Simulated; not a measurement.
# SiO: single-point calculation

SiO (slab, 8 atoms in the cell), computed with DFT PBE+D3(BJ), scalar-relativistic, plane waves, PAW, PAW set soft_1, no spin polarisation.

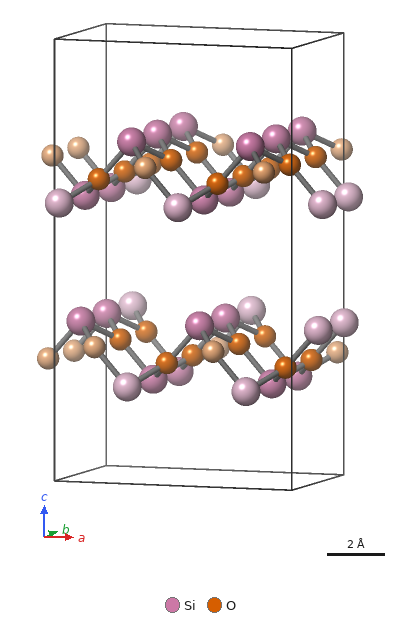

Figure 1. The structure (ball-and-stick view of the 2 × 2 repeat of the cell, with the vacuum cut short, seen slightly off an axis; neighbours outside the cell are drawn fainter). Near neighbours in the crystal (not all of them lie inside the picture): Si has 3 O at 1.83 Å; O has 3 Si at 1.83 Å.

Input file:
```yaml
crystal:
  lattice:
    - [4.43482486, 0.0, 0.0]
    - [0.0, 2.6747402439, 0.0]
    - [0.0, 0.0, 21.7143793952]
  atoms:
    - { symbol: Si, position: [0.1679831871, 0.25, 0.3042771602] }
    - { symbol: Si, position: [0.6679831871, 0.75, 0.207235948] }
    - { symbol: O, position: [0.3920168129, 0.75, 0.2699174952] }
    - { symbol: O, position: [-0.1079831871, 0.25, 0.241595613] }
    - { symbol: Si, position: [-0.3320168129, -0.0833333333, 0.6039490771] }
    - { symbol: Si, position: [0.1679831871, 0.4166666667, 0.5069078649] }
    - { symbol: O, position: [-0.1079831871, 0.4166666667, 0.5695894121] }
    - { symbol: O, position: [-0.6079831871, -0.0833333333, 0.5412675299] }
basis:
  ecutwfc: 420
kpoints:
  mp_grid: { grid: [6, 10, 1] }
hamiltonian:
  xc: pbe
  pseudopotentials: { kind: paw, paw: { folder: soft_1 } }
  dispersion: d3bj
scf:
  occupations: { method: gaussian, width: 0.05 }
output:
  forces: true
  eigenvalues: true
  write_density: true
  write_potential: true
  elf: true
  volumetric_format: npy
efield:
  axis: 3
  dipole_correction: true
  ramp_width: 0.04
```

Hardware: 1 thread of Intel Xeon (Granite Rapids), 32 GiB of memory available, shared host.

Run as:
```bash
dft run input.yaml --threads 1 --pin off --max-ram 3072MiB --backend cpu --events-out ev --progress --plain --runs-dir out
```

What the program printed:
```
Engine: dft, x86_64-unknown-linux-gnu
Pseudopotentials: kind: paw
Pseudopotential: Si, paw, valence charge 4, recommended cutoff 420 eV (normal), [file]
Pseudopotential: O, paw, valence charge 6, recommended cutoff 420 eV (normal), [file]
Functional definition: PBE
  parameter kappa = 0.804
  parameter beta = 0.06672455060314922
  exchange = pbe_x(kappa = kappa, mu = beta*pi^2/3)
  correlation = pbe_c(beta = beta)
Crystal: 8 atoms, lattice volume = 257.576 Å³
Basis set: ecut = 420 eV, 5095 PW (Γ), exchange–correlation on 60×36×300 points (8 copies of the dense FFT grid, shifted against one another)
Bands: 28, of which v1, the nominal top of the filled ones, is band 20 counted from 1 (19 counted from 0)
Symmetry: 1 space group operations
k-points: 32 of 60 (time reversal used)
Non-local potential: Si, projectors of the file, l = 0: 2, l = 1: 2, l = 2: 1
Non-local potential: O, projectors of the file, l = 0: 2, l = 1: 2, l = 2: 1
PAW form: soft (Blöchl's): semilocal exchange-correlation on the pseudo side does not see the compensation charge
PAW one-centre angular grid: Si, 110 points (default); XC on 64 Gauss nodes
PAW one-centre angular grid: O, 110 points (default); XC on 64 Gauss nodes
Initial density: superposition of atomic densities (neutral atoms: chi_scale 0, normalization atom)
Initial wavefunctions: pseudopotential atomic-orbital guess
Functional: x = pbe(κ = 0.804, μ = 0.2195149727645171), c = pbe(β = 0.06672455060314922)
SCF iter   1: F=—  HF=-4819.436246 eV  |F-HF|=—  |Δ(HF+E_count)|=         —  Δρ=8.62e-2  dr2=1.78e1  ethr=3.10e-3  p=0.000 e·Å  D=3.00e-7 V/Å  ΔV_dip=-0.00 eV  dr2_dipole=7.68e-8  V_vac-E_F(+/−)=5.72/5.72 eV  ⟨swp⟩=10.0  Hψ=5760  notcnv=0
efield: sawtooth ramp at fractional position 0.8856 (placed from the atoms, in the widest stretch of the axis that holds none; the zero of the levels goes with the place), width 0.0400; the density the first Hamiltonian is built on has a dipole p = 0.000 e·Å; the dipole correction subtracts the counter field D = 3.00e-7 V/Å, which shifts the + side's vacuum level by -0.00 eV against the − side's; the planar-averaged density in the ramp window peaks in size at 2.2e-6 e/Å³
preconditioner: auto → Resta (q_TF=auto, 2.000 Å⁻¹)  ε∞=2.4  [insulator: Δε(μ)=1.116 eV  Ē_g=11.199 eV  σ=0.050 eV  W_gap=1.00  n_scr=30 (ndim 8)  ℏωp=13.1 eV  f_vac=0.451  D(μ)=0.00/eV (n_scr^D=0)  ε∞_Penn≈2.4  vacuum switching on, ρ_ref=9.1e-3 e/Å³]
SCF iter   2: F=—  HF=-4815.039129 eV  |F-HF|=—  |Δ(HF+E_count)|=    4.40e0  Δρ=3.75e-2  dr2=1.85e0  ethr=3.10e-3  p=0.000 e·Å  D=8.11e-5 V/Å  ΔV_dip=-0.00 eV  dr2_dipole=1.52e-7  V_vac-E_F(+/−)=4.83/4.84 eV  ⟨swp⟩=4.1  Hψ=2719  notcnv=0  defer=109
SCF iter   3: F=—  HF=-4814.673496 eV  |F-HF|=—  |Δ(HF+E_count)|=   3.66e-1  Δρ=1.35e-2  dr2=3.00e-1  ethr=3.10e-3  p=0.000 e·Å  D=7.22e-7 V/Å  ΔV_dip=-0.00 eV  dr2_dipole=1.03e-9  V_vac-E_F(+/−)=4.96/4.96 eV  ⟨swp⟩=2.4  Hψ=1748  notcnv=0  defer=110
SCF iter   4: F=—  HF=-4814.650444 eV  |F-HF|=—  |Δ(HF+E_count)|=   2.31e-2  Δρ=1.28e-3  dr2=5.74e-3  ethr=7.50e-4  p=0.000 e·Å  D=7.24e-5 V/Å  ΔV_dip=-0.00 eV  dr2_dipole=1.32e-7  V_vac-E_F(+/−)=4.72/4.72 eV  ⟨swp⟩=2.9  Hψ=1444  notcnv=0  defer=110
SCF iter   5: F=—  HF=-4814.651120 eV  |F-HF|=—  |Δ(HF+E_count)|=   6.75e-4  Δρ=3.88e-4  dr2=3.95e-4  ethr=1.44e-5  p=-0.000 e·Å  D=-5.45e-5 V/Å  ΔV_dip=0.00 eV  dr2_dipole=9.96e-8  V_vac-E_F(+/−)=4.73/4.73 eV  ⟨swp⟩=2.3  Hψ=1337  notcnv=0  defer=110
SCF iter   6: F=—  HF=-4814.651494 eV  |F-HF|=—  |Δ(HF+E_count)|=   3.75e-4  Δρ=1.40e-4  dr2=4.50e-4  ethr=9.88e-7  p=0.000 e·Å  D=1.72e-4 V/Å  ΔV_dip=-0.00 eV  dr2_dipole=8.41e-7  V_vac-E_F(+/−)=4.69/4.70 eV  ⟨swp⟩=2.0  Hψ=1388  notcnv=0  defer=110
SCF iter   7: F=—  HF=-4814.651434 eV  |F-HF|=—  |Δ(HF+E_count)|=   6.06e-5  Δρ=4.98e-5  dr2=1.09e-5  ethr=9.88e-7  p=-0.000 e·Å  D=-2.68e-5 V/Å  ΔV_dip=0.00 eV  dr2_dipole=2.21e-8  V_vac-E_F(+/−)=4.72/4.72 eV  ⟨swp⟩=2.9  Hψ=1274  notcnv=0  defer=110
SCF iter   8: F=—  HF=-4814.651647 eV  |F-HF|=—  |Δ(HF+E_count)|=   2.13e-4  Δρ=1.61e-5  dr2=6.77e-7  ethr=2.72e-8  p=0.000 e·Å  D=7.62e-6 V/Å  ΔV_dip=-0.00 eV  dr2_dipole=1.45e-9  V_vac-E_F(+/−)=4.71/4.71 eV  ⟨swp⟩=2.5  Hψ=1451  notcnv=0  defer=110
SCF iter   9: F=—  HF=-4814.651647 eV  |F-HF|=—  |Δ(HF+E_count)|=   1.44e-7  Δρ=1.39e-5  dr2=4.22e-7  ethr=2.50e-10  p=-0.000 e·Å  D=-1.91e-5 V/Å  ΔV_dip=0.00 eV  dr2_dipole=1.06e-8  V_vac-E_F(+/−)=4.71/4.71 eV  ⟨swp⟩=22.7  Hψ=9814  notcnv=0
SCF iter  10: F=-4814.651647 eV  HF=-4814.651647 eV  |F-HF|=3.58e-9  |Δ(HF+E_count)|=   9.72e-8  Δρ=2.02e-6  dr2=9.31e-9  ethr=2.50e-10  p=0.000 e·Å  D=1.88e-6 V/Å  ΔV_dip=-0.00 eV  dr2_dipole=7.40e-11  V_vac-E_F(+/−)=4.71/4.71 eV  ⟨swp⟩=8.9  Hψ=6808  notcnv=0
SCF 1 converged in 10 iterations: F = -4814.651647 eV  dr2 = 9.31e-9
  greatest PAW one-centre occupation: 0.865 electrons in one spin orbital (limit 2), on the O atom at site 2 (counted from 0), in its partial waves of l = 0
```

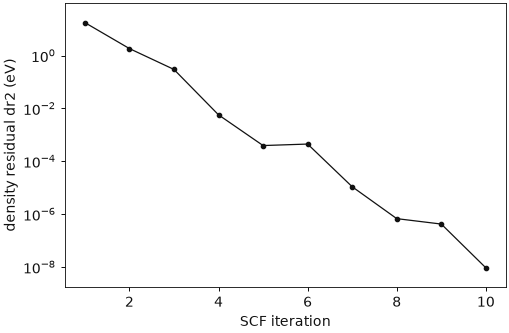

Figure 2. Convergence of the self-consistent field: density residual dr2 against the SCF iteration. The residual falls almost steadily, with no more than small rises.

```
WARN: The output density's exchange-correlation potential varies sharply where the density is thin. Do not read a vacuum level from v_tot or v_xc, or from such a field of the output density. On a cell that repeats whose density bears no net charge and no dipole along the vacuum's axis use v_es (v_loc + v_h of the components); under efield.dipole_correction with no amplitude use v_es + v_field, which holds any external_charges[].barrier, or the levels of the report's work_function block, which leave it out; under a non-zero efield.amplitude the vacuum is tilted and has no level; on a cell that repeats and bears such a dipole with no correction it is tilted too, and efield.dipole_correction with no amplitude gives each side of its ramp a level where efield: is served; in a cell that repeats whose density bears a net charge (total_charge, or a fill off its count) it is curved and has none; of a slab under crystal.periodic whose density bears no net charge use v_es, which has a level on each side, short of where the two are joined; of another it falls or rises all the way out and has none; of a slab beside external_charges read slab_vacuum_level instead, which it has where they leave it neutral. The grid or the basis barely resolves most such structure, and the values can differ between equally converged runs; as a rule a tighter scf.convergence.dr2_threshold does not remove it. Where the density itself ripples (under the LDA too) a higher basis.ecutwfc lessens it. The files hold the spikes' plane waves up to the density's cutoff. Files: v_tot_of_output_density and the like, and their columns of v_z.tsv (output.write_potential); v_xc_of_output_density and the like, and their columns of v_comp_z.tsv (output.write_potential_components). Measured: with its Gaussian average of σ = 0.25 Å subtracted twice, the exchange-correlation potential is over 0.1 eV at 83 of the grid points where the equally averaged density (valence and model cores) is under 1e-3 e/Å³, and 0.192 eV at the most among them, at an averaged density of 9.7e-4 e/Å³. The input density's (outcome.potential() and, of a run that writes arrays, v_tot and v_xc) is over 0.1 eV, so measured, at 73 points of its own thin density, 0.192 eV at the most. See output.write_potential in the manual, Limitations
SCF converged after 10 iterations
Free energy (F): -4814.651647 eV
Harris-Foulkes:  -4814.651647 eV  (|F-HF|=3.58e-9)
Internal energy: -4814.651647 eV  (E = F + TS)
E sigma→0 (E₀):  -4814.651647 eV
Fermi energy:    0.448361 eV
Dipole field:    D = -0.000008 V/Å  (p = -0.000012 e·Å, saw-weighted, corrected)
Work function:   Φ+ = 4.7147 eV   Φ− = 4.7145 eV
Levels:          The Fermi level and band energies are counted from a zero that moves with the ramp; work functions are not
--- Per-component energies (eV) ---
  E_band       = -357.510510
  E_kinetic    = 843.570388
  E_local      = -12834.029087  (includes V_loc(G=0)·N_el)
  E_nonlocal   = 298.249847
  E_hartree    = 6034.478912
  E_xc         = -511.976875
  E_vxc        = -555.755413  (∫ρ·V_xc dr)
  E_paw        = -2695.328746  (= ΣΔE_a)
  E_vpaw       = -178.508781  (= ΣTr[D̂ρ^β])
  E_aug_tail   = 0.003280  (compensation charges beyond the density's cutoff)
  E_efield     = 0.000000  (sawtooth field / dipole correction)
  E_vefield    = 0.000000  (∫n·V_field dr)
  E_ewald      = 4051.423955
  E_disp       = -1.043321  (pairwise vdW)
  E_smearing   = -0.000000  (= −TS)
  E_closure    = -0.000000  (closes the sum)
  Σ components = -4814.651647   (vs F -4814.651647, Δ=0.00e0)
--- Forces (eV/Å), atoms counted from 1 ---
  atom   1  Si    -0.01287587    -0.00148607     0.03204888
  atom   2  Si     0.00146195    -0.00027944     0.00222671
  atom   3  O      0.01506919    -0.00386857    -0.00088447
  atom   4  O     -0.00365290     0.00190730    -0.00175918
  atom   5  Si     0.00146099     0.00027943    -0.00224276
  atom   6  Si    -0.01287457     0.00148603    -0.03206422
  atom   7  O     -0.00366315    -0.00190718     0.00177420
  atom   8  O      0.01507881     0.00386863     0.00089848
  max |Σ_I F_I| component: 4.45e-6 eV/Å
--- Band table (eV; the first three rows and the last of 32) ---
  k-point 0: bands = ["-22.4250", "-22.4248", "-20.6409", "-20.6408", "-11.6438", "-11.6360", "-7.7112", "-7.6956", "-7.0006", "-6.9724", "-5.6897", "-5.6897", "-4.9252", "-4.8111", "-4.5255", "-4.5255", "-3.5691", "-3.4645", "-1.6427", "-1.2380", "2.2576", "2.4583", "3.2958", "3.9697", "4.8138", "4.8776", "5.0396", "5.4625"]
  k-point 1: bands = ["-22.3209", "-22.3207", "-20.5951", "-20.5949", "-11.5157", "-11.5081", "-7.6718", "-7.6581", "-6.8896", "-6.8633", "-6.1678", "-6.1672", "-5.4522", "-5.4130", "-4.4153", "-4.3684", "-3.5031", "-3.3656", "-1.5504", "-1.1571", "2.5829", "2.7995", "3.4242", "4.0666", "4.9601", "5.1732", "5.2024", "5.7150"]
  k-point 2: bands = ["-22.0237", "-22.0236", "-20.4841", "-20.4840", "-11.1522", "-11.1452", "-7.6049", "-7.5967", "-7.3152", "-7.3137", "-6.6304", "-6.6166", "-6.4544", "-6.4331", "-4.2355", "-4.2185", "-3.2396", "-3.0398", "-1.2955", "-0.9362", "3.2705", "3.5104", "3.5268", "3.8651", "5.2024", "5.4240", "5.7344", "6.4150"]
  k-point 31: bands = ["-20.6275", "-20.6275", "-20.6245", "-20.6245", "-10.6081", "-10.6062", "-10.6059", "-10.6054", "-7.4025", "-7.4008", "-7.3998", "-7.3994", "-4.5831", "-4.5827", "-4.5811", "-4.5752", "-0.7246", "-0.6225", "-0.5813", "-0.4967", "1.6222", "1.6328", "1.8205", "1.8405", "4.5932", "4.7732", "4.8027", "4.9472"]
```

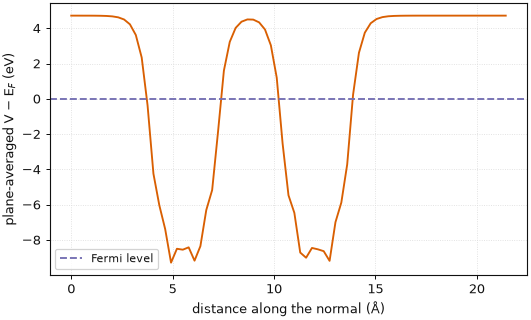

Figure 3. Plane average of the electrostatic potential energy of an electron across the cell, from the Fermi level. The vacuum level lies 4.71 eV above the Fermi level.

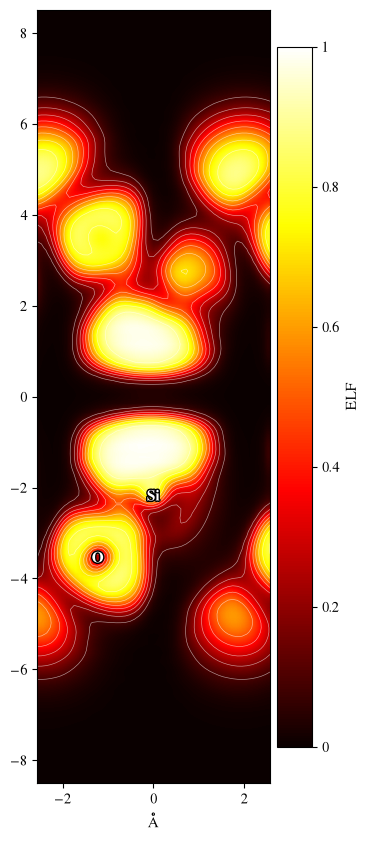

Figure 4. Electron localisation function on the (010) plane of the calculation cell, a cut from vacuum to vacuum. The section cuts through Si and O sites. In a PAW calculation such maps are meaningful between the atoms, not at the nuclei.

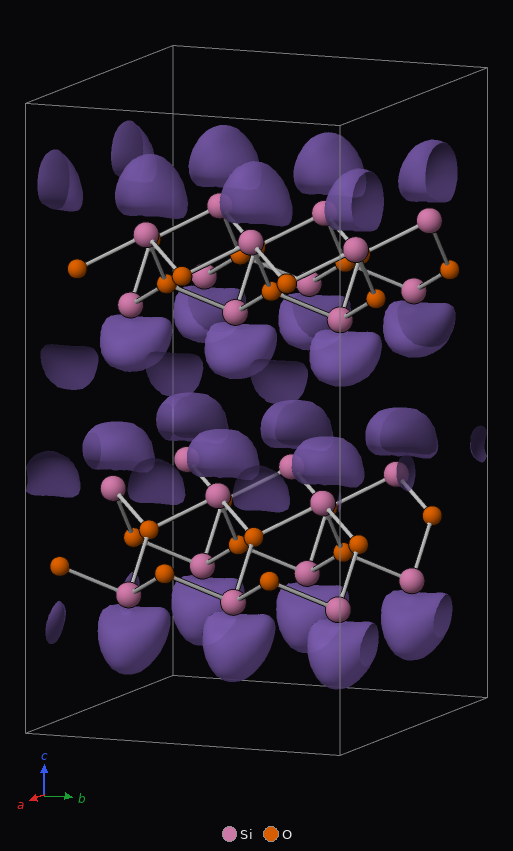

Figure 5. Isosurface of the electron localisation function at 0.9 (purple), seen slightly off an axis. Only the valence region is drawn (cores and ρ < 0.01 e/Å³ removed). Sticks mark near contacts. Counts are for one cell; the picture repeats the cell along the surface. Along the contacts the grid gives the following. Si–O (1.83 Å): the ELF peaks at about 0.85 between the atoms, which marks a shared but strongly polarised pair.

Results in brief:

- outcome: converged
- electrons treated: 40
- free energy: −4814.6516 eV
- work function, top face: 4.71 eV
- work function, bottom face: 4.71 eV
- Fermi energy: 0.448 eV
- gap on the k-point mesh: 1.15 eV
- work function (upper face): 4.71 eV
- largest force (length of the vector): 0.035 eV/Å
- wall time: 22 s
- peak memory: 0.53 GiB

Remarks:

The program warns: the exchange-correlation potential is rough where the density is thin.
